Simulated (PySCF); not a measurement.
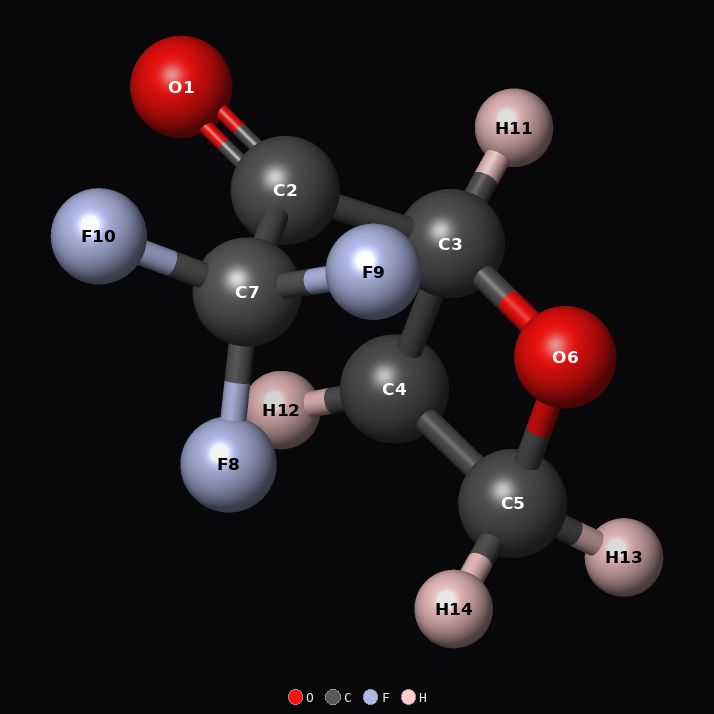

State: neutral, doublet. Computed geometry: GFN2-xTB optimisation. No frequency run is at hand to confirm it as a minimum. Computed with UKS B3LYP, pcH-1 on C F H O, non-relativistic (PySCF 2.14.0). Fermi-contact and spin-dipolar terms alone, no spin-orbit part.

Question. Which nucleus has the largest dipolar (anisotropic) hyperfine coupling?

Answer. 13C at C4: principal values −77.7, −76.0, 153.7 MHz.

List the isotropic and dipolar parts for the nuclei with the largest dipolar parts, one of each equivalent set.

```
atom  isotope  a_iso (MHz)   dipolar part (MHz)
  C4      13C        115.4  −77.7, −76.0, 153.7
 H12       1H        −56.3    −36.3, −0.8, 37.1
  F8      19F         25.8   −15.7, −14.3, 30.0
  O1      17O         −3.0     −21.1, 7.3, 13.8
  C2      13C         56.4     −7.5, −4.2, 11.6
 H13       1H        116.4      −4.9, −4.0, 8.9
 H11       1H        115.4      −4.2, −3.8, 8.0
 H14       1H        107.1      −4.1, −3.2, 7.3
```

The PySCF run behind this (14 atoms in its input) took 99 s (wall time) on one thread of Arm Neoverse V2, with a peak memory of 0.97 GiB. The host was shared with other jobs.
